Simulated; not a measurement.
# Run report: AuS3, single-point calculation

The run: single-point calculation of AuS3 (P6₃/mmc, 8 atoms in the cell). Method and program: DFT PBE, scalar-relativistic, plane waves, PAW, spin-polarised.

The structure was made by swapping elements on the sites of another compound; it need not be a known phase. It belongs to a series of runs on one base structure; here: Ni3Sn (D0_19) type (P6_3/mmc, No. 194). Figures and captions count atoms from 1; the log counts them from 0 in places.

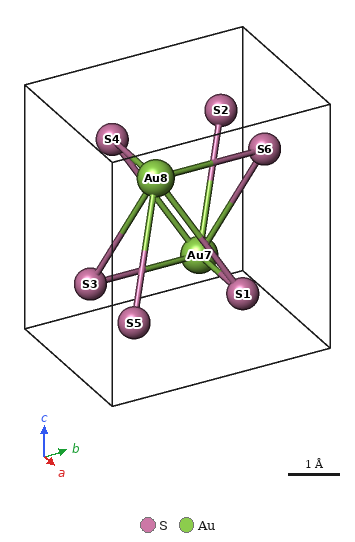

Fig. 1: The structure as given in the input (ball-and-stick view of the cell of the calculation, seen slightly off an axis; atoms are numbered from 1 in the order of the input).

Input file:
```yaml
crystal:
  lattice:
    - [6.1971419668, 0.0, 0.0]
    - [-3.0985709834, 5.3668823741, 0.0]
    - [0.0, 0.0, 4.9741625998]
  atoms:
    - { symbol: S, position: [0.833, 0.666, 0.25] }
    - { symbol: S, position: [0.167, 0.833, 0.75] }
    - { symbol: S, position: [0.334, 0.167, 0.25] }
    - { symbol: S, position: [0.167, 0.334, 0.75] }
    - { symbol: S, position: [0.833, 0.167, 0.25] }
    - { symbol: S, position: [0.666, 0.833, 0.75] }
    - { symbol: Au, position: [0.3333333333, 0.6666666667, 0.25], spin: 1.0 }
    - { symbol: Au, position: [0.6666666667, 0.3333333333, 0.75], spin: 1.0 }
basis:
  ecutwfc: 420
kpoints:
  mp_grid: { grid: [3, 3, 4] }
hamiltonian:
  xc: pbe
scf:
  occupations: { method: gaussian, width: 0.1 }
  lower_state_search: "off"
output:
  forces: true
  stress: true
  eigenvalues: true
  populations: true
magnetization:
  spin_polarized: true
```

Hardware: 1 thread of Intel Xeon (Granite Rapids), 192 GiB of memory available, shared host.

Launched with:
```bash
dft run input.yaml --threads 1 --pin off --max-ram 2560MiB --backend cpu --events-out ev --progress --plain --runs-dir out
```

The program's output:
```
Engine: dft, x86_64-unknown-linux-gnu
Pseudopotentials: kind: paw
Pseudopotential: S, paw, valence charge 6, recommended cutoff 420 eV (normal), S.paw
Pseudopotential: Au, paw, valence charge 19, recommended cutoff 420 eV (normal), Au.paw
Functional definition: PBE
  parameter kappa = 0.804
  parameter beta = 0.06672455060314922
  exchange = pbe_x(kappa = kappa, mu = beta*pi^2/3)
  correlation = pbe_c(beta = beta)
Crystal: 8 atoms, lattice volume = 165.437 Å³
Basis set: ecut = 420 eV, 3239 PW (Γ), exchange–correlation on 90×90×72 points (8 copies of the dense FFT grid, shifted against one another)
Bands: 46, of which v1, the nominal top of the filled ones, is band 37 counted from 1 (36 counted from 0)
Symmetry: 24 space group operations
Space group: P63/mmc (ITA 194), of the structure as read, at distance tolerance 5.5e-5 Å
Magnetic group: BNS 194.263 (UNI 1493), of the structure as read, at distance tolerance 5.5e-5 Å
k-points: 9 of 36
Non-local potential: S, projectors of the file, l = 0: 2, l = 1: 2, l = 2: 2
Non-local potential: Au, projectors of the file, l = 0: 3, l = 1: 2, l = 2: 2, l = 3: 1
PAW form: soft (Blöchl's): semilocal exchange-correlation on the pseudo side does not see the compensation charge
PAW one-centre angular grid: S, 110 points (default); XC on 64 Gauss nodes
PAW one-centre angular grid: Au, 590 points (default); XC on 64 Gauss nodes
Initial density: superposition of atomic densities (chi_scale 0.1, normalization cell)
Starting moments: Σ|m| = 2 μB on 2 of 8 sites
Initial wavefunctions: pseudopotential atomic-orbital guess
Functional: x = pbe(κ = 0.804, μ = 0.2195149727645171), c = pbe(β = 0.06672455060314922)
SCF iter   1: F=—  HF=-31702.468320 eV  |F-HF|=—  |Δ(HF+E_count)|=         —  Δρ=4.46e-2 (↑4.46e-2 ↓1.17e-2)  dr2=1.02e1  dr2_m=6.25e-1  M=0.739 μB ∫|m|=0.746 μB  β_m=0.30  ethr=3.10e-3  ⟨swp⟩=7.1  Hψ=3025  notcnv=0
preconditioner: auto → Kerker (q_TF=auto, 2.386 Å⁻¹)  [metal: Δε(μ)=0.031 eV  Ē_g=6.580 eV  σ=0.100 eV  W_gap=0.17  n_scr=32 (ndim 8)  ℏωp=22.0 eV  f_vac=0.000  D(μ)=10.76/eV (n_scr^D=118)]
spin=Collinear: Kerker preconditioning applied to the charge; magnetization (m = ρ↑ − ρ↓) channel mixes plain (no charge-response kernel on spin).
SCF iter   2: F=—  HF=-31701.448582 eV  |F-HF|=—  |Δ(HF+E_count)|=    1.02e0  Δρ=2.30e-2 (↑2.30e-2 ↓1.69e-2)  dr2=6.19e-1  dr2_m=5.46e-1  M=0.257 μB ∫|m|=0.275 μB  β_m=0.30  ethr=3.10e-3  ⟨swp⟩=2.2  Hψ=1369  notcnv=0  defer=34
SCF iter   3: F=—  HF=-31701.431327 eV  |F-HF|=—  |Δ(HF+E_count)|=   1.73e-2  Δρ=1.53e-2 (↑1.53e-2 ↓1.46e-2)  dr2=1.81e-1  dr2_m=3.07e-1  M=0.178 μB ∫|m|=0.198 μB  β_m=0.30  ethr=8.37e-4  ⟨swp⟩=1.0  Hψ=814  notcnv=0  defer=34
SCF iter   4: F=—  HF=-31701.444650 eV  |F-HF|=—  |Δ(HF+E_count)|=   1.33e-2  Δρ=1.26e-2 (↑8.86e-3 ↓1.26e-2)  dr2=4.97e-2  dr2_m=1.72e-1  M=0.126 μB ∫|m|=0.143 μB  β_m=0.30  ethr=2.45e-4  ⟨swp⟩=2.5  Hψ=1470  notcnv=0  defer=34
SCF iter   5: F=—  HF=-31701.458826 eV  |F-HF|=—  |Δ(HF+E_count)|=   1.42e-2  Δρ=8.43e-3 (↑7.16e-3 ↓8.43e-3)  dr2=7.53e-3  dr2_m=9.11e-2  M=0.101 μB ∫|m|=0.117 μB  β_m=0.30  ethr=6.71e-5  ⟨swp⟩=1.6  Hψ=992  notcnv=0  defer=34
SCF iter   6: F=—  HF=-31701.470142 eV  |F-HF|=—  |Δ(HF+E_count)|=   1.13e-2  Δρ=6.21e-3 (↑6.21e-3 ↓5.13e-3)  dr2=3.89e-3  dr2_m=4.87e-2  M=0.081 μB ∫|m|=0.094 μB  β_m=0.30  ethr=1.02e-5  ⟨swp⟩=2.1  Hψ=1167  notcnv=0  defer=34
Mixer restart at iter 6: flushing history
spin-set hold released at iteration 6 (site moments contracting): the magnetisation degrees of freedom join the quasi-Newton model from the next iteration; the mixer history was flushed
SCF iter   7: F=—  HF=-31701.475975 eV  |F-HF|=—  |Δ(HF+E_count)|=   5.83e-3  Δρ=4.39e-3 (↑4.39e-3 ↓3.95e-3)  dr2=9.26e-4  dr2_m=2.63e-2  M=0.065 μB ∫|m|=0.076 μB  β_m=0.65  ethr=5.26e-6  ⟨swp⟩=1.6  Hψ=921  notcnv=0  defer=34
SCF iter   8: F=—  HF=-31701.483490 eV  |F-HF|=—  |Δ(HF+E_count)|=   7.51e-3  Δρ=3.57e-4 (↑3.57e-4 ↓1.33e-4)  dr2=3.50e-4  dr2_m=6.46e-5  M=0.016 μB ∫|m|=0.020 μB  β_m=0.61  ethr=1.25e-6  ⟨swp⟩=2.0  Hψ=1326  notcnv=0  defer=34
SCF iter   9: F=—  HF=-31701.483465 eV  |F-HF|=—  |Δ(HF+E_count)|=   2.51e-5  Δρ=8.34e-5 (↑7.94e-5 ↓8.34e-5)  dr2=1.57e-5  dr2_m=8.29e-6  M=0.011 μB ∫|m|=0.014 μB  β_m=0.80  ethr=4.72e-7  ⟨swp⟩=2.4  Hψ=1289  notcnv=0  defer=34
SCF iter  10: F=—  HF=-31701.483581 eV  |F-HF|=—  |Δ(HF+E_count)|=   1.16e-4  Δρ=4.39e-5 (↑4.37e-5 ↓4.39e-5)  dr2=5.20e-6  dr2_m=2.44e-6  M=0.006 μB ∫|m|=0.008 μB  β_m=0.90  ethr=2.12e-8  ⟨swp⟩=2.0  Hψ=1312  notcnv=0  defer=34
SCF iter  11: F=—  HF=-31701.483587 eV  |F-HF|=—  |Δ(HF+E_count)|=   6.32e-6  Δρ=7.42e-6 (↑5.44e-6 ↓7.42e-6)  dr2=1.12e-7  dr2_m=5.01e-8  M=0.001 μB ∫|m|=0.001 μB  β_m=0.95  ethr=7.03e-9  ⟨swp⟩=2.0  Hψ=1318  notcnv=0  defer=34
iter 12 did not close the SCF: its close was put off for a magnetic moment that had not settled (scf_convergence_deferred on its scf_iter line)
SCF iter  12: F=-31701.483588 eV  HF=-31701.483588 eV  |F-HF|=1.94e-9  |Δ(HF+E_count)|=   1.20e-7  Δρ=1.12e-6 (↑9.84e-7 ↓1.12e-6)  dr2=5.94e-9  dr2_m=7.41e-10  M=0.000 μB ∫|m|=0.000 μB  β_m=0.98  ethr=1.35e-10  ⟨swp⟩=10.5  Hψ=2943  notcnv=0
SCF iter  13: F=-31701.483588 eV  HF=-31701.483588 eV  |F-HF|=2.33e-10  |Δ(HF+E_count)|=   3.70e-9  Δρ=2.92e-7 (↑2.88e-7 ↓2.92e-7)  dr2=6.18e-10  dr2_m=3.85e-11  M=-0.000 μB ∫|m|=0.000 μB  ethr=8.03e-12  ⟨swp⟩=1.0  Hψ=2212  notcnv=0
WARN: the starting moments were not kept: the SCF closed with an absolute magnetisation of 2.0e-5 μB, where they sum to 2 μB in size (2 sites). That is at most 0.1 of that sum. Measured as dr2_m measures the in/out step, that magnetisation stands 2.3e-11 eV from none, at or under the dr2_threshold of 1.0e-7 eV: it is no larger than a step whose dr2_m would equal this threshold. The system may hold no moment; this SCF shows only that its start led to no more than that. To try another start: raise the starting moments (crystal.atoms[].spin, magnetization.per_species, magnetization.initial_magnetization, or on a non-collinear deck that types none of these the spinor_matrix: blocks that start its atoms; where the total moment is fixed, keep their sum and leave initial_magnetization as it is; typed ones take the place of any that the run laid by itself, positive ones on a crystal's lanthanoids without a Hubbard term where scf.initial_density.shell_occupations: [] is typed) or, if the notice of its spin-set hold's release reads "site moments contracting" or "site moments show no strong build", lengthen the hold (scf.mixing.spin_hold: { on: { confirm: 4 } }). Each may lead to a state that holds a moment. A second SCF, from the converged charge density, with the starting moments and any scf.initial_density.shell_occupations laid on it anew, would have followed, and was not run: the deck does not ask for one (magnetization.retry_lost_moments is false, the default). To let it run, set magnetization.retry_lost_moments: true and run the deck again, where that key's refused combinations let it; where memory then withholds it, that run's warning says so.
SCF 1 converged in 13 iterations: F = -31701.483588 eV  dr2 = 6.18e-10
  greatest PAW one-centre occupation: 1.000 electrons in one spin orbital (limit 2), on the Au atom at site 7 (counted from 0), in its partial waves of l = 0
```

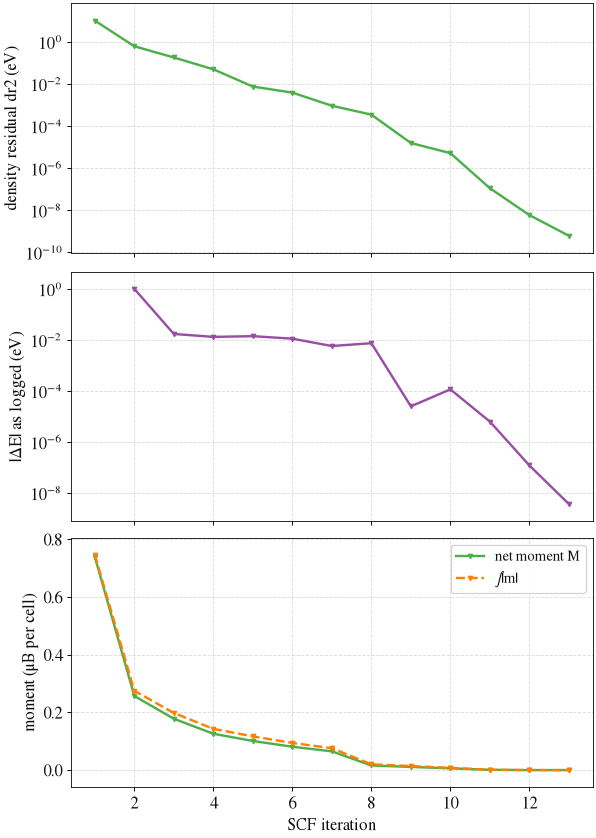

Fig. 2: Convergence of the self-consistent field: density residual dr2, size of the energy change and magnetic moment against the SCF iteration. The residual falls at every step. The net moment goes from 0.7 to 0.0 μB per cell, and ∫|m| falls to zero.

```
SCF converged after 13 iterations
Magnetization: -0.0000 μB (37.0000 up, 37.0000 down)
Absolute magnetization: 0.0000 μB (∫|ρ↑−ρ↓|, with the PAW one-centre terms)
Spin contamination: 0.0000 ħ² per cell (⟨S²⟩ above its minimum at these occupations)
Per-site moments (μB) at R_I (Å): [(-7.344548388322505e-7, 1.2628945610687934), (-7.344548391528658e-7, 1.2628945610687934), (-7.344548391266225e-7, 1.2628945610687936), (-7.344548388748298e-7, 1.2628945610687936), (-7.344548393848671e-7, 1.2628945610687934), (-7.344548390951722e-7, 1.2628945610687936), (-4.5427818986253737e-7, 1.2628945610687934), (-4.542781899288493e-7, 1.2628945610687934)]
Free energy (F): -31701.483588 eV
Harris-Foulkes:  -31701.483588 eV  (|F-HF|=2.33e-10)
Internal energy: -31701.451007 eV  (E = F + TS)
E sigma→0 (E₀):  -31701.467297 eV
Entropy (-TS):   -0.032581 eV (-4.073 meV/atom)
Fermi energy:    7.935425 eV
--- Per-component energies (eV) ---
  E_band       = -770.621922
  E_kinetic    = 1811.209427
  E_local      = -6291.070569  (includes V_loc(G=0)·N_el)
  E_nonlocal   = 328.802277
  E_hartree    = 2591.222163
  E_xc         = -1017.112532
  E_vxc        = -1046.344701  (∫ρ·V_xc dr)
  E_paw        = -23016.083971  (= ΣΔE_a)
  E_vpaw       = -755.664019  (= ΣTr[D̂ρ^β])
  E_aug_tail   = 0.002944  (compensation charges beyond the density's cutoff)
  E_ewald      = -6108.420746
  E_smearing   = -0.032581  (= −TS)
  E_closure    = 0.000000  (closes the sum)
  Σ components = -31701.483588   (vs F -31701.483588, Δ=0.00e0)
--- Forces (eV/Å), atoms counted from 1 ---
  atom   1  S      0.00000000    -0.45056354     0.00000000
  atom   2  S      0.39019947    -0.22528177     0.00000000
  atom   3  S      0.39019947     0.22528177     0.00000000
  atom   4  S      0.00000000     0.45056354     0.00000000
  atom   5  S     -0.39019947     0.22528177     0.00000000
  atom   6  S     -0.39019947    -0.22528177     0.00000000
  atom   7  Au     0.00000000    -0.00000000     0.00000000
  atom   8  Au     0.00000000     0.00000000     0.00000000
  max |Σ_I F_I| component: 1.67e-16 eV/Å
--- Stress (GPa, compression-positive) ---
       -9.132257       0.000000       0.000000
        0.000000      -9.132257       0.000000
        0.000000       0.000000     -12.681671
  P = ⅓ Tr σ = -10.3154 GPa (-103.154 kbar)
--- Band table (eV; the first three rows and the last of 18) ---
  k-point 0 ↑: bands = ["-96.4126", "-96.4126", "-47.9056", "-47.9054", "-47.8764", "-47.8764", "-47.8762", "-47.8762", "-6.1524", "-4.1818", "-4.1818", "-4.0743", "-3.1923", "-3.1923", "2.3617", "3.0453", "3.4528", "4.1009", "4.1009", "4.2183", "4.2183", "4.4013", "4.4013", "5.0357", "5.0357", "5.1670", "5.1670", "5.2504", "5.3449", "5.3449", "5.5142", "6.4643", "6.4643", "6.9329", "7.7871", "8.1910", "8.3172", "8.3172", "8.4986", "8.4986", "8.7457", "8.8717", "8.8742", "8.8742", "12.3819", "15.5265"]
  k-point 1 ↑: bands = ["-96.4126", "-96.4126", "-47.9056", "-47.9054", "-47.8764", "-47.8764", "-47.8762", "-47.8762", "-5.9038", "-4.4492", "-4.0435", "-4.0435", "-3.3418", "-3.3418", "2.6684", "2.7124", "3.5612", "3.5612", "3.8671", "3.8671", "4.4563", "4.7414", "4.7414", "5.0687", "5.0687", "5.0999", "5.2562", "5.2562", "5.4087", "5.5246", "5.5246", "5.9984", "7.1055", "7.1055", "7.1552", "7.7331", "8.0087", "8.0087", "8.5006", "8.8481", "8.8481", "8.8824", "8.8824", "10.3166", "14.2153", "14.7592"]
  k-point 2 ↑: bands = ["-96.4126", "-96.4126", "-47.9055", "-47.9055", "-47.8763", "-47.8763", "-47.8763", "-47.8763", "-5.2383", "-5.2383", "-3.6986", "-3.6986", "-3.6986", "-3.6986", "3.0914", "3.0914", "3.4354", "3.4354", "3.4354", "3.4354", "4.3438", "4.3438", "5.1052", "5.1052", "5.1052", "5.1052", "5.3111", "5.3111", "5.3111", "5.3111", "5.4741", "5.4741", "7.7587", "7.7587", "8.0380", "8.0380", "8.0380", "8.0380", "8.7693", "8.7693", "8.7693", "8.7693", "9.0923", "9.0923", "15.5906", "15.5906"]
  k-point 8 ↓: bands = ["-96.4126", "-96.4126", "-47.9055", "-47.9055", "-47.8763", "-47.8763", "-47.8763", "-47.8763", "-4.5534", "-4.5534", "-4.5333", "-4.5333", "-3.7573", "-3.7573", "2.7638", "2.7638", "3.5923", "3.5923", "3.8223", "3.8223", "4.6865", "4.6865", "5.0232", "5.0232", "5.0524", "5.0524", "5.5316", "5.5316", "5.5732", "5.5732", "6.3034", "6.3034", "6.6761", "6.6761", "7.6593", "7.6593", "7.7127", "7.7127", "8.5113", "8.5113", "8.5671", "8.5671", "10.3862", "10.3862", "14.1856", "14.1856"]
--- Löwdin populations: 8 sites ---
  site symbol       q [e]    m [muB]
     0      S      6.1268    -0.0000
     1      S      6.1268    -0.0000
     2      S      6.1268    -0.0000
     3      S      6.1268    -0.0000
     4      S      6.1268    -0.0000
     5      S      6.1268    -0.0000
     6     Au     18.4236    -0.0000
     7     Au     18.4236    -0.0000
  spilling = 0.005294 (of n_electrons = 74.000000)
```

File populations.tsv:
```
# site	symbol	l	j	q_up	q_dn
# orbitals = lowdin
# n_electrons = 74.000000
# spilling = 0.005294
0	S	0_3S	-	0.994177	0.994177
0	S	1_3P	-	2.069239	2.069240
1	S	0_3S	-	0.994177	0.994177
1	S	1_3P	-	2.069239	2.069240
2	S	0_3S	-	0.994177	0.994177
2	S	1_3P	-	2.069239	2.069240
3	S	0_3S	-	0.994177	0.994177
3	S	1_3P	-	2.069239	2.069240
4	S	0_3S	-	0.994177	0.994177
4	S	1_3P	-	2.069239	2.069240
5	S	0_3S	-	0.994177	0.994177
5	S	1_3P	-	2.069239	2.069240
6	Au	0_5S	-	0.999183	0.999183
6	Au	0_6S	-	0.369856	0.369856
6	Au	1_5P	-	2.999754	2.999754
6	Au	2_5D	-	4.843022	4.843023
7	Au	0_5S	-	0.999183	0.999183
7	Au	0_6S	-	0.369856	0.369856
7	Au	1_5P	-	2.999754	2.999754
7	Au	2_5D	-	4.843022	4.843023
```

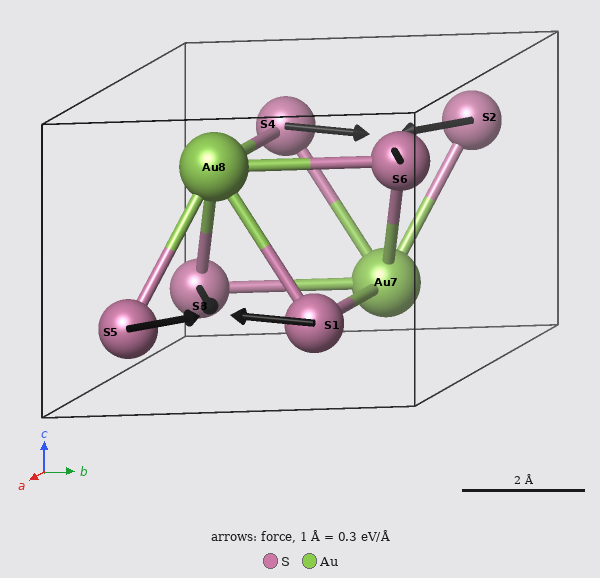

Fig. 3: Forces on the atoms as black arrows (ball-and-stick view of the cell of the calculation, seen slightly off an axis; atoms are numbered from 1 in the order of the input). The largest act on all 6 S atoms (0.45 eV/Å). The geometry is not a stationary point of this energy.

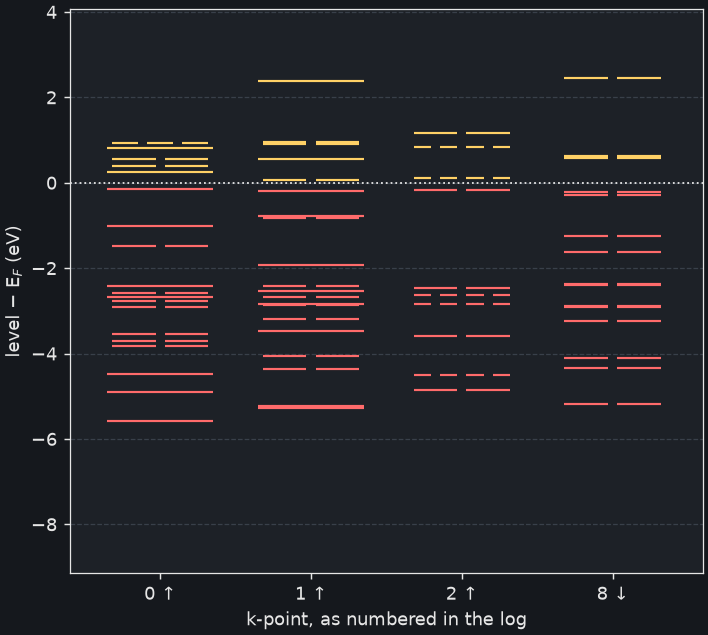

Fig. 4: Kohn–Sham levels near the Fermi level (dotted) at the few k-points that the log prints; levels within 0.02 eV of each other stand side by side. The system is metallic on the full mesh.

Summary:

| quantity | value |
| --- | --- |
| outcome | converged |
| space group (tolerance 0.01 Å) | P6₃/mmc (194) |
| electrons treated | 74 |
| free energy | −31701.4836 eV |
| Fermi energy | 7.935 eV |
| gap on the k-point mesh | none (metallic) |
| net moment of the cell | 0.00 μB |
| integrated absolute moment | 0.00 μB |
| pressure | −10.32 GPa |
| largest force (length of the vector) | 0.451 eV/Å |
| wall time | 6.3 s |
| peak memory | 0.49 GiB |

Remarks:

Warnings of the run: some starting moments were not kept. Spin–orbit coupling is left out, which matters for Au. The cell is under a tension of 10.3 GPa at this level, so it is not at its equilibrium volume.
